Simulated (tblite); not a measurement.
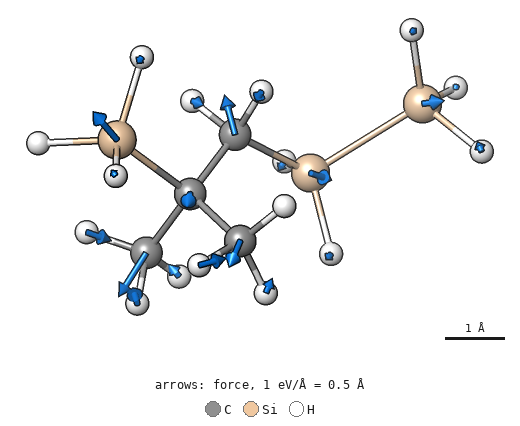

Starting geometry of C4H16Si3 with the computed forces as blue arrows. Style: ball-and-stick. Shown at a tilt.

These are results of GFN2-xTB geometry optimisation, gas phase in tblite, not measurements. 

Question: What follows when this structure is relaxed?

Answer: It isn't relaxed: the largest force vector, on a C atom, is 1.83 eV/Å. The final displacements have little in common with the starting forces (cosine between the two patterns 0.23). An H atom moves most after the best rigid fit: 0.94 Å. Largest moves by element: H 0.94 Å, C 0.15 Å, Si 0.14 Å. Among the contacts that change: C–Si 1.851 → 1.919 Å, C–Si 1.871 → 1.921 Å, C–C 1.485 → 1.534 Å, Si–Si 2.260 → 2.309 Å. Among the angles between lasting bonds that change: H–Si–H 113.3° → 103.6°, Si–Si–H 104.7° → 113.3°, C–C–H 104.5° → 110.8°. Among other motions, groups turn about C–Si by about 40°, C–C by about 25°. Over 120 geometry steps the energy falls by 0.719 eV. Cost: 4.4 s on 1 thread of Intel(R) Xeon(R) Processor @ 2.50GHz, with other jobs on the host.
